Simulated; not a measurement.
# Simulated scanning tunnelling microscopy of Ir(331)

Constant-current images of Ir(331), simulated with PBE, 22 × 10 k-points in the plane, at a sample bias of −0.4 V and +1.2 V. Heights count from the topmost atom.

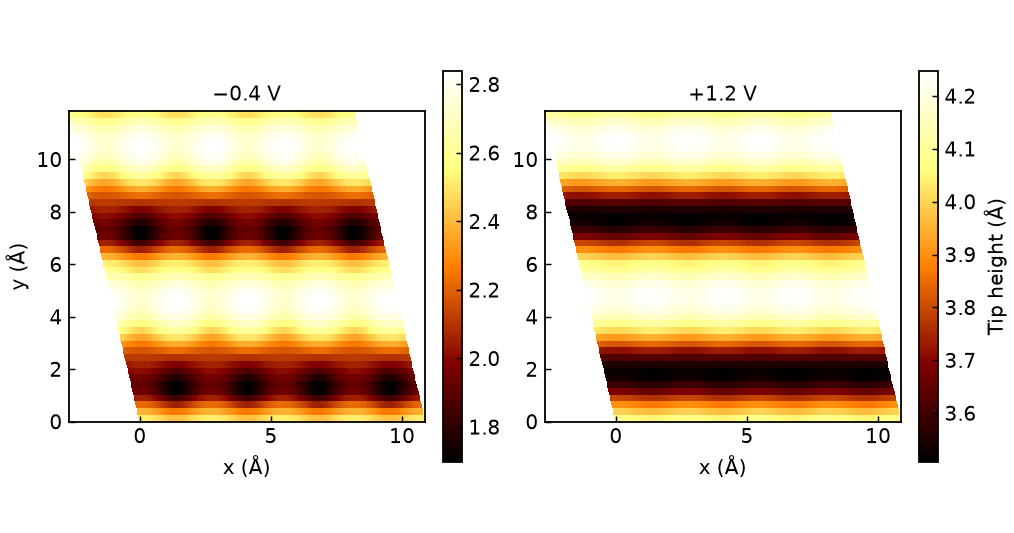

At −0.4 V, where electrons tunnel out of filled states of the sample, the tip stands highest over an Ir atom of the outermost layer, and its height varies by 1.14 Å. At +1.2 V, where electrons tunnel into empty states of the sample, the tip stands highest along rows of Ir atoms, the edges of this face's steps, and its height varies by 0.74 Å. The images rest on the density of states at the tip's centre (Tersoff–Hamann), without a real tip's shape or forces.

Run time: 4 min on 4 threads of Intel Xeon Platinum 8488C (Sapphire Rapids), shared host (SCF and DOS, PBE, Ir, 11 atoms, k-mesh 22×10×1, cutoff 420 eV).
